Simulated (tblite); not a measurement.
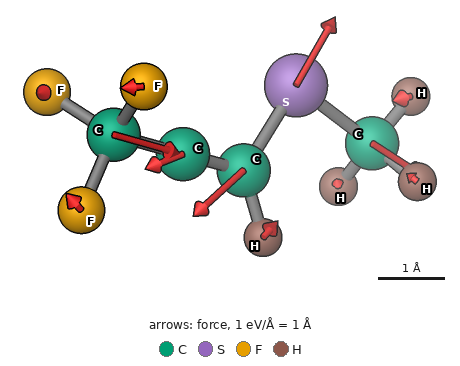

Starting geometry of C4H4F3S (multiplicity 2) with the computed forces as red arrows. The picture is a ball-and-stick view, seen from a free direction.

The calculation used GFN2-xTB geometry optimisation, gas phase (tblite). 

Q: Is this structure relaxed? If not, where do the atoms go?

A: It isn't relaxed: the largest force vector, on the S atom, is 1.38 eV/Å. The final displacements have little in common with the starting forces (cosine between the two patterns 0.11). After 43 geometry steps the energy has fallen by 0.282 eV. A C atom moves most after the best rigid fit: 0.58 Å. By element the largest moves are C 0.58 Å, F 0.49 Å, H 0.31 Å, S 0.21 Å. Some distances before and after: C–S 1.720 → 1.801 Å, C–S 1.792 → 1.817 Å, C–F 1.360 → 1.344 Å, C–H 1.091 → 1.079 Å. Among the angles between lasting bonds that change: C–C–C 178.9° → 142.3°, S–C–H 119.7° → 110.4°, S–C–C 119.7° → 126.7°.

Run time: the GFN2-xTB geometry optimisation behind this (12 atoms in its input) took 0.25 s (wall time) on one thread of Arm Neoverse V1, with a peak memory of 0.18 GiB. The host was shared with other jobs, which can slow a run.
